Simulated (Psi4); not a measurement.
Property calculation, with input and output: AlNH$_{3}$S (part 2 of 2)

The same run, continued: AlNH$_{3}$S, multiplicity 2; CAM-LDA0/6-311+G**, UKS, DKH2, C-PCM solvent acetone (Psi4 1.11). The geometry comes from this level: PBE0-D4/def2-TZVP.

Geometry of the input (Å):
```
N  -0.9095  0.1967  -0.9771
Al 0.1429  -0.7938  0.0454
S  1.3721  0.3082  1.5118
H  -0.9807  1.2019  -0.9333
H  -1.5233  -0.1684  -1.6867
H  1.9407  -0.8086  1.9937
```

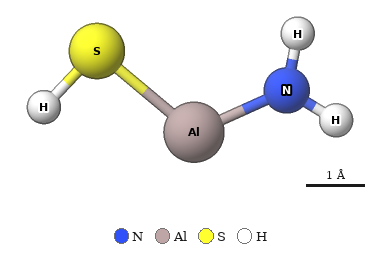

Figure 1. The input geometry (ball-and-stick view, seen on its broad side). Sticks mark near contacts.

## What the program printed, continued
```
      20A     -0.078388    21A      0.011685    22A      0.018828
      23A      0.025167    24A      0.041345    25A      0.059568
      26A      0.068135    27A      0.079089    28A      0.083058
      29A      0.092478    30A      0.104103    31A      0.119351
      32A      0.130490    33A      0.148803    34A      0.164793
      35A      0.165885    36A      0.202348    37A      0.222973
      38A      0.234332    39A      0.250183    40A      0.271136
      41A      0.274907    42A      0.349112    43A      0.351015
      44A      0.371536    45A      0.373491    46A      0.463245
      47A      0.500141    48A      0.544430    49A      0.560163
      50A      0.603652    51A      0.621609    52A      0.685199
      53A      0.721407    54A      0.732951    55A      0.754658
      56A      0.785496    57A      0.804894    58A      0.828460
      59A      0.841772    60A      0.864132    61A      0.907954
      62A      0.941182    63A      0.995877    64A      1.035813
      65A      1.174598    66A      1.179362    67A      1.253114
      68A      1.511105    69A      1.537995    70A      1.591164
      71A      1.692008    72A      1.743535    73A      1.751324
      74A      1.812606    75A      1.888736    76A      2.036552
      77A      2.136348    78A      2.187151    79A      2.372696
      80A      2.472372    81A      2.537180    82A      2.655142
      83A      2.733065    84A      2.822155    85A      3.002492
      86A      3.106706    87A      3.897045    88A      4.290287
      89A      4.434192    90A      4.797842    91A      7.863942
      92A      8.013991    93A      8.089063    94A      8.280689
      95A     17.297878    96A     17.349522    97A     17.388015
      98A     35.469841    99A    116.204448   100A    179.172533

    Final Occupation by Irrep:
              A
    DOCC [    19 ]
    SOCC [     1 ]
    NA   [    20 ]
    NB   [    19 ]

  @UKS Final Energy:  -696.90295374256016

   => Energetics <=

    Nuclear Repulsion Energy =            122.1536830066823569
    One-Electron Energy =               -1208.9983595829639853
    Two-Electron Energy =                 426.3185657218695042
    DFT Exchange-Correlation Energy =     -36.3673631779844797
    Empirical Dispersion Energy =           0.0000000000000000
    VV10 Nonlocal Energy =                  0.0000000000000000
    PCM Polarization Energy =              -0.0094797101636165
    Total Energy =                       -696.9029537425602712

  UHF NO Occupations:
  HONO-2 :   18  A 1.9996851
  HONO-1 :   19  A 1.9995784
  HONO-0 :   20  A 1.0000000
  LUNO+0 :   21  A 0.0004216
  LUNO+1 :   22  A 0.0003149
  LUNO+2 :   23  A 0.0000307
  LUNO+3 :   24  A 0.0000127

Computation Completed

Properties will be evaluated at   0.000000,   0.000000,   0.000000 [a0]

Properties computed using the SCF density matrix

 Multipole Moments:

 ------------------------------------------------------------------------------------
     Multipole            Electronic (a.u.)      Nuclear  (a.u.)        Total (a.u.)
 ------------------------------------------------------------------------------------

 L = 1.  Multiply by 2.5417464519 to convert [e a0] to [Debye]
 Dipole X            :        -32.3743905           31.9014116           -0.4729789
 Dipole Y            :          6.4375273           -7.1552590           -0.7177317
 Dipole Z            :        -33.3164096           32.7168284           -0.5995812
 Magnitude           :                                                    1.0480198

 ------------------------------------------------------------------------------------

	total time  =         15 seconds =       0.25 minutes

Properties will be evaluated at   0.000000,   0.000000,   0.000000 [a0]

Properties computed using the CAM-LDA0 density matrix

 Multipole Moments:

 ------------------------------------------------------------------------------------
     Multipole            Electronic (a.u.)      Nuclear  (a.u.)        Total (a.u.)
 ------------------------------------------------------------------------------------

 L = 1.  Multiply by 2.5417464519 to convert [e a0] to [Debye]
 Dipole X            :        -32.3743905           31.9014116           -0.4729789
 Dipole Y            :          6.4375273           -7.1552590           -0.7177317
 Dipole Z            :        -33.3164096           32.7168284           -0.5995812
 Magnitude           :                                                    1.0480198

 L = 2.  Multiply by 1.3450342976 to convert [e a0^2] to [Debye ang]
 Quadrupole XX       :       -179.3040086          154.3659320          -24.9380766
 Quadrupole XY       :         -8.1379491            5.5270695           -2.6108797
 Quadrupole XZ       :       -166.3842144          167.2983529            0.9141386
 Quadrupole YY       :        -66.4402048           43.2417666          -23.1984381
 Quadrupole YZ       :        -13.8648452           11.3964092           -2.4684361
 Quadrupole ZZ       :       -207.3669646          182.0148148          -25.3521498
 Traceless XX        :        -28.2669492           27.8250942           -0.4418551
 Traceless YY        :         84.5968546          -83.2990712            1.2977834
 Traceless ZZ        :        -56.3299053           55.4739770           -0.8559283

 ------------------------------------------------------------------------------------
  Mulliken Charges: (a.u.)
   Center  Symbol    Alpha    Beta     Spin     Total
       1     N     3.93670  3.98272 -0.04602 -0.91942
       2    AL     6.68439  5.72648  0.95791  0.58913
       3     S     8.23464  8.15960  0.07503 -0.39424
       4     H     0.35370  0.34303  0.01067  0.30327
       5     H     0.35387  0.34869  0.00518  0.29744
       6     H     0.43670  0.43947 -0.00277  0.12383

   Total alpha = 20.00000, Total beta = 19.00000, Total charge =  0.00000

  ==> Computing MBIS Charges <==

  Electron Count from Grid (Expected Number): 39.00000 (39.00000)
  Difference:  0.00000

  MBIS Charges: (a.u.)
   Center  Symbol  Z      Pop.       Charge
      1       N    7    8.280676   -1.280676
      2      AL   13   12.229733    0.770267
      3       S   16   16.644509   -0.644509
      4       H    1    0.548381    0.451619
      5       H    1    0.550673    0.449327
      6       H    1    0.746028    0.253972

  MBIS Dipoles: [e a0]
   Center  Symbol  Z        X           Y           Z
      1       N    7    0.022320    0.019517    0.026550
      2      AL   13   -0.106393    0.483788   -0.057149
      3       S   16    0.052106    0.331571    0.096539
      4       H    1    0.002064    0.021461    0.004822
      5       H    1   -0.012615   -0.011460   -0.015061
      6       H    1    0.030545   -0.050421    0.027043

  MBIS Quadrupoles: [e a0^2]
   Center  Symbol  Z      XX        XY        XZ        YY        YZ        ZZ
      1       N    7   -6.1382    0.0795    0.1238   -6.0141    0.1139   -6.0956
      2      AL   13   -7.5590    0.1359   -0.3718   -8.5265   -0.0122   -7.6062
      3       S   16   -11.3821   -0.3721    0.2885   -11.2766   -0.3537   -11.4192
      4       H    1   -0.2409    0.0017    0.0087   -0.2410    0.0027   -0.2390
      5       H    1   -0.2472   -0.0016    0.0041   -0.2346    0.0003   -0.2467
      6       H    1   -0.4259    0.0000    0.0004   -0.4198    0.0008   -0.4258

  MBIS Octupoles: [e a0^3]
   Center  Symbol  Z      XXX       XXY       XXZ       XYY       XYZ       XZZ       YYY       YYZ       YZZ       ZZZ
      1       N    7    0.2852    0.1562    0.0756    0.0270    0.1532    0.0791   -0.1518    0.0098    0.1571    0.3587
      2      AL   13    0.0065    0.3228   -0.1526   -0.1462   -0.7060   -0.3906    5.2700    0.2482    0.1855    0.0255
      3       S   16    0.2235    0.6336    0.3599   -0.1862    0.5673    0.4502    2.5507    0.0837    0.7185    0.5561
      4       H    1    0.0100    0.0044    0.0043    0.0035    0.0012    0.0038    0.0127    0.0045    0.0047    0.0126
      5       H    1   -0.0051   -0.0041   -0.0029   -0.0025   -0.0000   -0.0023   -0.0157   -0.0036   -0.0044   -0.0072
      6       H    1    0.0540   -0.0184    0.0180    0.0101    0.0102    0.0214   -0.0520    0.0115   -0.0181    0.0525

  MBIS Radial Moments:
   Center  Symbol  Z      [a0^2]      [a0^3]      [a0^4]
      1       N    7   18.247894   42.797005   120.864149
      2      AL   13   23.691740   80.197884   347.423696
      3       S   16   34.077869   92.803708   307.623321
      4       H    1    0.720853    1.179673    2.315803
      5       H    1    0.728499    1.198982    2.370412
      6       H    1    1.271496    2.352539    5.216920

  MBIS Valence Widths: [a0]
   Center  Symbol  Z     Width
      1       N    7    0.482052
      2      AL   13    0.799859
      3       S   16    0.598033
      4       H    1    0.333354
      5       H    1    0.334148
      6       H    1    0.380893

  MBIS Valence Charges: (a.u.)
   Center  Symbol  Z     Charge
      1       N    7   -6.622444
      2      AL   13   -2.739346
      3       S   16   -7.861848
      4       H    1   -0.548381
      5       H    1   -0.550673
      6       H    1   -0.746028

  Wiberg Bond Indices using Orthogonal Lowdin Orbitals:

  Total Bond Index:
  Irrep: 1 Size: 6 x 6

                 1                   2                   3                   4                   5

    1     0.00000000000000     1.34708564581662     0.10501514475797     1.02818384431389     1.03398202198740
    2     1.34708564581662     0.00000000000000     1.39301759183443     0.06927563434890     0.06664177303039
    3     0.10501514475797     1.39301759183443     0.00000000000000     0.00821829074458     0.00715867743652
    4     1.02818384431389     0.06927563434890     0.00821829074458     0.00000000000000     0.04812326221865
    5     1.03398202198740     0.06664177303039     0.00715867743652     0.04812326221865     0.00000000000000
    6     0.00489595392357     0.06726766547584     1.06436432828067     0.00045269548272     0.00035204450840

                 6

    1     0.00489595392357
    2     0.06726766547584
    3     1.06436432828067
    4     0.00045269548272
    5     0.00035204450840
    6     0.00000000000000

  Alpha Contribution:
  Irrep: 1 Size: 6 x 6

                 1                   2                   3                   4                   5

    1     0.00000000000000     0.72968748999958     0.04721907259244     0.51681891964623     0.51673366078814
    2     0.72968748999958     0.00000000000000     0.72895181404933     0.03634505312515     0.03575677415659
    3     0.04721907259244     0.72895181404933     0.00000000000000     0.00488295581756     0.00372355000835
    4     0.51681891964623     0.03634505312515     0.00488295581756     0.00000000000000     0.02435231941635
    5     0.51673366078814     0.03575677415659     0.00372355000835     0.02435231941635     0.00000000000000
    6     0.00307656228179     0.03484302033405     0.53344685955136     0.00021031176024     0.00019613205965

                 6

    1     0.00307656228179
    2     0.03484302033405
    3     0.53344685955136
    4     0.00021031176024
    5     0.00019613205965
    6     0.00000000000000

  Beta Contribution:
  Irrep: 1 Size: 6 x 6

                 1                   2                   3                   4                   5

    1     0.00000000000000     0.61739815581704     0.05779607216553     0.51136492466766     0.51724836119926
    2     0.61739815581704     0.00000000000000     0.66406577778510     0.03293058122375     0.03088499887379
    3     0.05779607216553     0.66406577778510     0.00000000000000     0.00333533492702     0.00343512742818
    4     0.51136492466766     0.03293058122375     0.00333533492702     0.00000000000000     0.02377094280230
    5     0.51724836119926     0.03088499887379     0.00343512742818     0.02377094280230     0.00000000000000
    6     0.00181939164178     0.03242464514179     0.53091746872931     0.00024238372248     0.00015591244875

                 6

    1     0.00181939164178
    2     0.03242464514179
    3     0.53091746872931
    4     0.00024238372248
    5     0.00015591244875
    6     0.00000000000000

  Atomic Valences:

 #  #
 Irrep: 1
      1:    3.519162610799453
      2:    2.943288310506182
      3:    2.577774033054180
      4:    1.154253727108747
      5:    1.156257779181371
      6:    1.137332687671194

  Natural Orbital Occupations:

  Alpha Occupations:
  HONO-2 :   18  A    1.000
  HONO-1 :   19  A    1.000
  HONO-0 :   20  A    1.000
  LUNO+0 :   21  A    0.000
  LUNO+1 :   22  A    0.000
  LUNO+2 :   23  A    0.000
  LUNO+3 :   24  A    0.000

  Beta Occupations:
  HONO-2 :   17  A    1.000
  HONO-1 :   18  A    1.000
  HONO-0 :   19  A    1.000
  LUNO+0 :   20  A    0.000
  LUNO+1 :   21  A    0.000
  LUNO+2 :   22  A    0.000
  LUNO+3 :   23  A    0.000

  Total Occupations:
  HONO-2 :   17  A    2.000
  HONO-1 :   18  A    2.000
  HONO-0 :   19  A    2.000
  LUNO+0 :   20  A    1.000
  LUNO+1 :   21  A    0.000
  LUNO+2 :   22  A    0.000
  LUNO+3 :   23  A    0.000

    Psi4 run time: 0:00:21.91
```

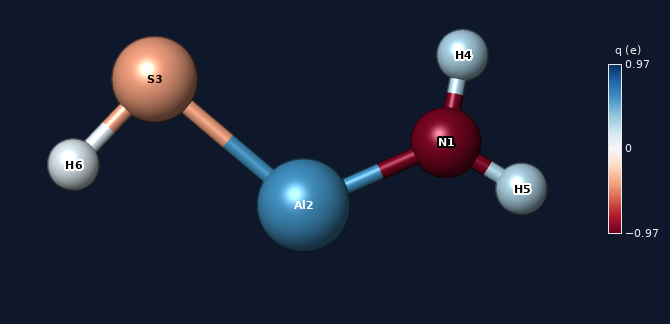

Figure 2. Mulliken charges, as the colour of each atom (ball-and-stick view, seen on its broad side; atoms are numbered from 1 in the order of the input). By element: N −0.92, Al +0.59, S −0.39 and H +0.12 to +0.30 e.

## Results in brief

```json
{"quantity": "outcome", "value": "converged"}
{"quantity": "total energy", "value": "−696.902954 hartree"}
{"quantity": "solvation energy", "value": "−0.009480 hartree"}
{"quantity": "basis functions", "value": "100"}
{"quantity": "⟨S²⟩", "value": "0.752"}
{"quantity": "dipole moment", "value": "2.66 D"}
{"quantity": "wall time", "value": "23 s"}
{"quantity": "peak memory", "value": "0.57 GiB"}
```

## Remarks

Settings noted for this run: dft_nuclear_scheme set to treutler.

Hardware used: one thread of Intel Xeon Platinum 8259CL (Skylake/Cascade Lake). The host was shared with other jobs.
